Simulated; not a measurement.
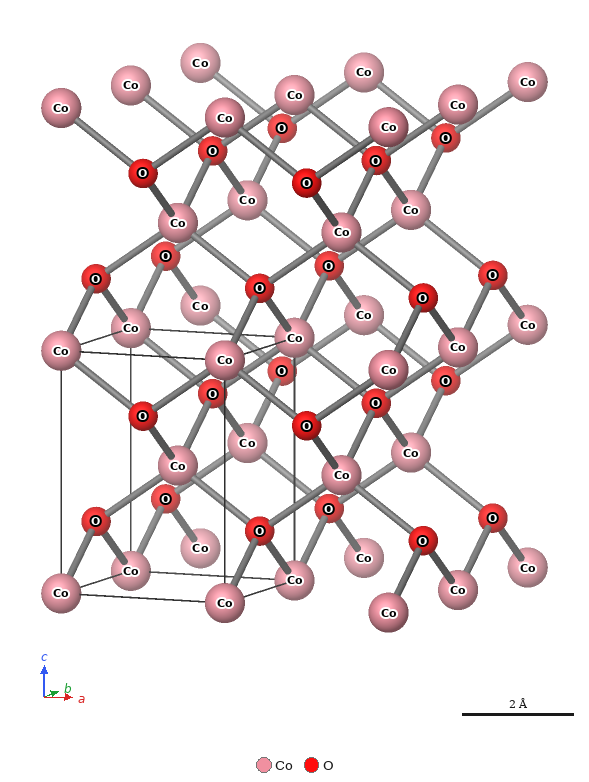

Figure 1. The structure as given in the input (ball-and-stick view of the cell of the calculation, set on other vectors, repeated 2 × 2 × 2, seen slightly off an axis). An atom can appear more than once, as a periodic image.

**Run report: CoO, single-point calculation**

CoO (I-4m2, 4 atoms in the cell), computed with DFT, PBE, plane waves, PAW.

The structure was built on a prototype by a generator; it need not be a known phase. The run did not end well.

### Input
```yaml
crystal:
  lattice:
    - [5.027869354907e-17, 2.26568003835, 2.2656800383]
    - [4.4162763442, 2.26568003835, 2.2656800383]
    - [4.4162763442, 4.53136007665, -5.000002830564e-11]
  atoms:
    - { symbol: Co, position: [0.0, 0.0, 0.0], spin: 3.0 }
    - { symbol: O, position: [0.2500006561, 0.2499993439, 0.0] }
    - { symbol: Co, position: [0.0, 0.0, 0.5], spin: -3.0 }
    - { symbol: O, position: [0.2499993439, 0.2500006561, 0.5] }
basis:
  ecutwfc: 420
  ecutrho_ratio: 4
kpoints:
  mp_grid: { grid: [12, 12, 6] }
hamiltonian:
  xc: pbe
scf:
  occupations: { method: gaussian, width: 0.05 }
  convergence: { dr2_threshold: 1.0e-20 }
  max_iter: 50
output:
  forces: true
  stress: true
magnetization:
  spin_polarized: true
```

Launched with:
```bash
dft run input.yaml --threads 2 --pin off --max-ram 2662MiB --backend cpu --events-out ev --progress --plain --runs-dir out
```

### Output
```
basis.fft_grid_basis auto: the FFT boxes are laid along the combinations [[1, 0, 0], [0, 1, -1], [-1, 1, 0]] of the cell's own vectors, 3.204, 3.204 and 4.416 Å long. The dense box has 24×24×30 points. Along the cell's own vectors, as sized, it would have 24×40×45, 2.50 times as many. basis.fft_grid_basis: typed keeps the cell's own vectors: state it where this run's energies or levels are differenced outside the engine with another run's, or held beside a run that keeps those vectors.
Engine: dft, aarch64-unknown-linux-gnu
Pseudopotentials: kind: paw
Pseudopotential: Co, paw, valence charge 17, recommended cutoff 420 eV (normal), Co.paw
Pseudopotential: O, paw, valence charge 6, recommended cutoff 420 eV (normal), O.paw
Functional definition: PBE
  parameter kappa = 0.804
  parameter beta = 0.06672455060314922
  exchange = pbe_x(kappa = kappa, mu = beta*pi^2/3)
  correlation = pbe_c(beta = beta)
Crystal: 4 atoms, lattice volume = 45.340 Å³
Basis set: ecut = 420 eV, 887 PW (Γ), FFT grids on a1, a2−a3, −a1+a2, exchange–correlation on 48×48×60 points (8 copies of the dense FFT grid, shifted against one another)
Bands: 32, of which v1, the nominal top of the filled ones, is band 23 counted from 1 (22 counted from 0)
Symmetry: 8 space group operations
Space group: P-4m2 (ITA 115), of the structure as read, at distance tolerance 3.6e-5 Å
Magnetic group: BNS 115.290 (UNI 950), of the structure as read, at distance tolerance 3.6e-5 Å
k-points: 100 of 864 (time reversal used)
Non-local potential: Co, projectors of the file, l = 0: 3, l = 1: 2, l = 2: 3, l = 3: 1
Non-local potential: O, projectors of the file, l = 0: 2, l = 1: 2, l = 2: 1
PAW form: soft (Blöchl's): semilocal exchange-correlation on the pseudo side does not see the compensation charge
PAW one-centre angular grid: Co, 590 points (default); XC on 64 Gauss nodes
PAW one-centre angular grid: O, 110 points (default); XC on 64 Gauss nodes
Initial density: superposition of atomic densities (chi_scale 0.1, normalization cell, long waves kept (reshape's long-wave potential 0.00 eV rms))
Starting moments: Σ|m| = 6 μB on 2 of 4 sites
Starting magnetic order: antiferromagnet; a translation exchanges its spin sublattices: spin-degenerate at every k-point
Initial wavefunctions: pseudopotential atomic-orbital guess
Functional: x = pbe(κ = 0.804, μ = 0.2195149727645171), c = pbe(β = 0.06672455060314922)
WARN: the translation (0, 0, 0.5) carries every atom to within crystal.symmetry.tolerance of an atom of its element with the starting moment reversed, but both spin channels are solved: site 1 translated lies 1.86e-6 (fractional; 5.80e-6 Å) from site 3 (counted from 0 in this solve's list of atoms, which can differ from the deck's where the deck declares a space group, asks for a supercell or sets defects), and one channel is solved only where every such distance is under 5.68e-14 (fractional). A two-channel solve makes about twice the Hamiltonian applications of a one-channel solve. Where the deck types every atom, coordinates typed digit for digit as the partner's plus the translation, between 0 and 1 (0.2553 and 0.7553), lie under that distance; relaxed ones, or ones converted from Cartesian, may not. crystal.symmetry.spin_inversion_symmetry: false solves both channels without this notice (see the input reference for what else it changes)
SCF iter   1: F=—  HF=-11383.178947 eV  |F-HF|=—  |Δ(HF+E_count)|=         —  Δρ=1.05e-1 (↑1.05e-1 ↓1.05e-1)  dr2=9.45e0  dr2_m=1.63e0  M=-0.000 μB ∫|m|=4.320 μB  β_m=0.30  ethr=3.10e-3  ⟨swp⟩=5.4  Hψ=24072  notcnv=0  defer=23
Mixer restart at iter 1: flushing history
preconditioner: auto → Kerker (q_TF=auto, 2.735 Å⁻¹)  [metal: Δε(μ)=0.005 eV  Ē_g=11.556 eV  σ=0.050 eV  W_gap=0.06  n_scr=14 (ndim 8)  ℏωp=30.2 eV  f_vac=0.000  D(μ)=4.19/eV (n_scr^D=48)]
spin=Collinear: Kerker preconditioning applied to the charge; magnetization (m = ρ↑ − ρ↓) channel mixes plain (no charge-response kernel on spin).
SCF iter   2: F=—  HF=-11384.218179 eV  |F-HF|=—  |Δ(HF+E_count)|=    1.04e0  Δρ=5.25e-2 (↑5.25e-2 ↓5.25e-2)  dr2=1.81e0  dr2_m=6.25e-1  M=0.000 μB ∫|m|=4.526 μB  β_m=0.41  ethr=3.10e-3  ⟨swp⟩=2.9  Hψ=14188  notcnv=0  defer=694
SCF iter   3: F=—  HF=-11384.894173 eV  |F-HF|=—  |Δ(HF+E_count)|=   6.76e-1  Δρ=2.75e-2 (↑2.75e-2 ↓2.75e-2)  dr2=5.35e-1  dr2_m=1.66e-1  M=0.000 μB ∫|m|=4.550 μB  β_m=0.62  ethr=3.10e-3  ⟨swp⟩=2.0  Hψ=9128  notcnv=0  defer=710
SCF iter   4: F=—  HF=-11384.992105 eV  |F-HF|=—  |Δ(HF+E_count)|=   9.79e-2  Δρ=1.14e-2 (↑1.14e-2 ↓1.14e-2)  dr2=9.69e-2  dr2_m=1.11e-2  M=-0.000 μB ∫|m|=4.628 μB  β_m=0.81  ethr=1.16e-3  ⟨swp⟩=2.5  Hψ=10506  notcnv=0  defer=716
SCF iter   5: F=—  HF=-11385.035763 eV  |F-HF|=—  |Δ(HF+E_count)|=   4.37e-2  Δρ=2.81e-3 (↑2.81e-3 ↓2.74e-3)  dr2=5.22e-3  dr2_m=1.13e-3  M=0.000 μB ∫|m|=4.636 μB  β_m=0.80  ethr=2.11e-4  ⟨swp⟩=2.3  Hψ=11230  notcnv=0  defer=724
SCF iter   6: F=—  HF=-11385.038985 eV  |F-HF|=—  |Δ(HF+E_count)|=   3.22e-3  Δρ=1.45e-3 (↑1.45e-3 ↓1.39e-3)  dr2=1.97e-3  dr2_m=1.33e-4  M=-0.001 μB ∫|m|=4.653 μB  β_m=0.90  ethr=1.13e-5  ⟨swp⟩=2.0  Hψ=11656  notcnv=0  defer=724
SCF iter   7: F=—  HF=-11385.039383 eV  |F-HF|=—  |Δ(HF+E_count)|=   3.98e-4  Δρ=5.02e-4 (↑5.02e-4 ↓4.29e-4)  dr2=2.63e-4  dr2_m=1.77e-6  M=0.001 μB ∫|m|=4.652 μB  β_m=0.95  ethr=4.28e-6  ⟨swp⟩=2.0  Hψ=9220  notcnv=0  defer=724
SCF iter   8: F=—  HF=-11385.039539 eV  |F-HF|=—  |Δ(HF+E_count)|=   1.56e-4  Δρ=5.28e-4 (↑4.56e-4 ↓5.28e-4)  dr2=2.57e-4  dr2_m=2.38e-6  M=-0.002 μB ∫|m|=4.653 μB  β_m=0.77  ethr=5.72e-7  ⟨swp⟩=2.0  Hψ=10920  notcnv=0  defer=724
SCF iter   9: F=—  HF=-11385.039517 eV  |F-HF|=—  |Δ(HF+E_count)|=   2.21e-5  Δρ=1.74e-4 (↑1.74e-4 ↓1.46e-4)  dr2=2.90e-5  dr2_m=4.94e-7  M=0.000 μB ∫|m|=4.654 μB  β_m=0.72  ethr=5.58e-7  ⟨swp⟩=2.8  Hψ=10540  notcnv=0  defer=724
SCF iter  10: F=—  HF=-11385.039495 eV  |F-HF|=—  |Δ(HF+E_count)|=   2.19e-5  Δρ=5.52e-5 (↑5.52e-5 ↓5.06e-5)  dr2=1.89e-6  dr2_m=2.70e-7  M=0.000 μB ∫|m|=4.654 μB  β_m=0.84  ethr=6.30e-8  ⟨swp⟩=2.0  Hψ=8991  notcnv=0  defer=724
SCF iter  11: F=—  HF=-11385.039497 eV  |F-HF|=—  |Δ(HF+E_count)|=   1.93e-6  Δρ=4.06e-5 (↑4.06e-5 ↓4.05e-5)  dr2=1.38e-6  dr2_m=1.39e-7  M=-0.000 μB ∫|m|=4.653 μB  β_m=0.77  ethr=4.11e-9  ⟨swp⟩=2.0  Hψ=10922  notcnv=0  defer=724
SCF iter  12: F=—  HF=-11385.039497 eV  |F-HF|=—  |Δ(HF+E_count)|=   5.89e-8  Δρ=1.06e-5 (↑1.01e-5 ↓1.06e-5)  dr2=8.26e-8  dr2_m=1.04e-8  M=-0.000 μB ∫|m|=4.653 μB  β_m=0.88  ethr=3.01e-9  ⟨swp⟩=2.2  Hψ=8008  notcnv=0  defer=724
SCF iter  13: F=—  HF=-11385.039497 eV  |F-HF|=—  |Δ(HF+E_count)|=   2.64e-8  Δρ=2.52e-6 (↑2.52e-6 ↓1.15e-6)  dr2=4.79e-9  dr2_m=2.77e-10  M=0.000 μB ∫|m|=4.653 μB  β_m=0.89  ethr=1.79e-10  ⟨swp⟩=2.0  Hψ=8870  notcnv=0  defer=724
SCF iter  14: F=—  HF=-11385.039497 eV  |F-HF|=—  |Δ(HF+E_count)|=  1.31e-10  Δρ=6.41e-7 (↑5.82e-7 ↓6.41e-7)  dr2=5.94e-10  dr2_m=9.74e-12  M=0.000 μB ∫|m|=4.653 μB  β_m=0.95  ethr=1.04e-11  ⟨swp⟩=2.1  Hψ=7785  notcnv=0  defer=724
SCF iter  15: F=—  HF=-11385.039497 eV  |F-HF|=—  |Δ(HF+E_count)|=  6.37e-11  Δρ=4.48e-7 (↑3.04e-7 ↓4.48e-7)  dr2=1.53e-10  dr2_m=1.09e-11  M=-0.000 μB ∫|m|=4.653 μB  β_m=0.97  ethr=1.29e-12  ⟨swp⟩=2.5  Hψ=9522  notcnv=0  defer=724
SCF iter  16: F=—  HF=-11385.039497 eV  |F-HF|=—  |Δ(HF+E_count)|=  4.37e-11  Δρ=2.55e-7 (↑2.55e-7 ↓2.43e-7)  dr2=7.75e-11  dr2_m=1.84e-12  M=-0.000 μB ∫|m|=4.653 μB  β_m=0.99  ethr=3.33e-13 (applied; sched 1.00e-12)  ⟨swp⟩=1.8  Hψ=6904  notcnv=0  defer=724
SCF iter  17: F=—  HF=-11385.039497 eV  |F-HF|=—  |Δ(HF+E_count)|=  3.64e-12  Δρ=1.24e-7 (↑1.24e-7 ↓1.16e-7)  dr2=1.54e-11  dr2_m=6.54e-13  M=-0.000 μB ∫|m|=4.653 μB  β_m=0.90  ethr=1.69e-13 (applied; sched 1.00e-12)  ⟨swp⟩=2.6  Hψ=10123  notcnv=0  defer=724
SCF iter  18: F=—  HF=-11385.039497 eV  |F-HF|=—  |Δ(HF+E_count)|=  1.82e-12  Δρ=8.48e-8 (↑8.48e-8 ↓5.87e-8)  dr2=5.92e-12  dr2_m=3.43e-13  M=-0.000 μB ∫|m|=4.653 μB  β_m=0.92  ethr=3.35e-14 (applied; sched 1.00e-12)  ⟨swp⟩=2.1  Hψ=7134  notcnv=0  defer=724
SCF iter  19: F=—  HF=-11385.039497 eV  |F-HF|=—  |Δ(HF+E_count)|=  3.64e-12  Δρ=1.26e-8 (↑1.26e-8 ↓9.06e-9)  dr2=1.29e-13  dr2_m=8.59e-15  M=-0.000 μB ∫|m|=4.653 μB  β_m=0.96  ethr=1.29e-14 (applied; sched 1.00e-12)  ⟨swp⟩=2.5  Hψ=8408  notcnv=0  defer=724
SCF iter  20: F=—  HF=-11385.039497 eV  |F-HF|=—  |Δ(HF+E_count)|=  5.46e-12  Δρ=2.21e-9 (↑2.21e-9 ↓1.94e-9)  dr2=5.89e-15  dr2_m=3.95e-16  M=-0.000 μB ∫|m|=4.653 μB  β_m=0.98  ethr=2.80e-16 (applied; sched 1.00e-12)  ⟨swp⟩=2.0  Hψ=9080  notcnv=0  defer=724
SCF iter  21: F=—  HF=-11385.039497 eV  |F-HF|=—  |Δ(HF+E_count)|=  1.82e-12  Δρ=7.91e-10 (↑6.63e-10 ↓7.91e-10)  dr2=8.05e-16  dr2_m=1.94e-17  M=-0.000 μB ∫|m|=4.653 μB  β_m=0.99  ethr=1.28e-17 (applied; sched 1.00e-12)  ⟨swp⟩=2.2  Hψ=8915  notcnv=0  defer=724
SCF iter  22: F=—  HF=-11385.039497 eV  |F-HF|=—  |Δ(HF+E_count)|=  1.82e-12  Δρ=2.46e-10 (↑2.46e-10 ↓1.63e-10)  dr2=5.59e-17  dr2_m=1.27e-18  M=-0.000 μB ∫|m|=4.653 μB  β_m=0.99  ethr=1.75e-18 (applied; sched 1.00e-12)  ⟨swp⟩=2.7  Hψ=9618  notcnv=0  defer=724
SCF iter  23: F=—  HF=-11385.039497 eV  |F-HF|=—  |Δ(HF+E_count)|=  5.46e-12  Δρ=1.34e-10 (↑1.34e-10 ↓1.06e-10)  dr2=1.76e-17  dr2_m=3.24e-19  M=-0.000 μB ∫|m|=4.653 μB  β_m=1.00  ethr=9.19e-19 (applied; sched 1.00e-12)  ⟨swp⟩=1.0  Hψ=6400  notcnv=0  defer=724
SCF iter  24: F=—  HF=-11385.039497 eV  |F-HF|=—  |Δ(HF+E_count)|=  5.46e-12  Δρ=4.11e-11 (↑4.11e-11 ↓3.14e-11)  dr2=2.09e-18  dr2_m=2.79e-20  M=-0.000 μB ∫|m|=4.653 μB  β_m=1.00  ethr=9.19e-19 (applied; sched 1.00e-12)  ⟨swp⟩=1.0  Hψ=6400  notcnv=0  defer=724
SCF iter  25: F=—  HF=-11385.039497 eV  |F-HF|=—  |Δ(HF+E_count)|=  3.64e-12  Δρ=2.57e-11 (↑2.57e-11 ↓1.33e-11)  dr2=4.89e-19  dr2_m=3.08e-20  M=-0.000 μB ∫|m|=4.653 μB  β_m=1.00  ethr=9.19e-19 (applied; sched 1.00e-12)  ⟨swp⟩=1.0  Hψ=6400  notcnv=0  defer=724
SCF iter  26: F=—  HF=-11385.039497 eV  |F-HF|=—  |Δ(HF+E_count)|=  2.55e-11  Δρ=1.35e-9 (↑1.30e-9 ↓1.35e-9)  dr2=5.69e-16  dr2_m=3.46e-16  M=-0.000 μB ∫|m|=4.653 μB  β_m=1.00  ethr=9.19e-19 (applied; sched 1.00e-12)  ⟨swp⟩=3.0  Hψ=13972  notcnv=0  defer=724
SCF iter  27: F=—  HF=-11385.039497 eV  |F-HF|=—  |Δ(HF+E_count)|=    0.00e0  Δρ=1.35e-9 (↑1.30e-9 ↓1.35e-9)  dr2=5.80e-16  dr2_m=3.48e-16  M=-0.000 μB ∫|m|=4.653 μB  β_m=0.87  ethr=1.24e-18 (applied; sched 1.00e-12)  ⟨swp⟩=1.0  Hψ=6400  notcnv=0  defer=724
SCF iter  28: F=—  HF=-11385.039497 eV  |F-HF|=—  |Δ(HF+E_count)|=  3.64e-12  Δρ=1.35e-9 (↑1.30e-9 ↓1.35e-9)  dr2=5.73e-16  dr2_m=3.48e-16  M=-0.000 μB ∫|m|=4.653 μB  β_m=0.58  ethr=1.26e-18 (applied; sched 1.00e-12)  ⟨swp⟩=1.0  Hψ=6400  notcnv=0  defer=724
SCF iter  29: F=—  HF=-11385.039497 eV  |F-HF|=—  |Δ(HF+E_count)|=  3.64e-12  Δρ=1.32e-9 (↑1.29e-9 ↓1.32e-9)  dr2=5.58e-16  dr2_m=3.38e-16  M=-0.000 μB ∫|m|=4.653 μB  β_m=0.39  ethr=1.25e-18 (applied; sched 1.00e-12)  ⟨swp⟩=1.0  Hψ=6400  notcnv=0  defer=724
Error: SIGTERM received: cancelled by the caller after 29 completed SCF iterations
```

### What the run reported

- outcome: stopped at the time limit
- space group (tolerance 0.01 Å): I-4m2 (119)
- hardware: 2 threads of Arm Neoverse V2, 24 GiB of memory available, shared host
- wall time: 29 s (CPU time 58 s)
- peak memory: 0.5 GiB

### Diagnosis

The input was spoiled on purpose: a threshold that can't be met (`scf.convergence.dr2_threshold`). The run was cut off by its time limit, so the output is incomplete. Notes on the run: cancelled by the caller after 29 completed SCF iterations.
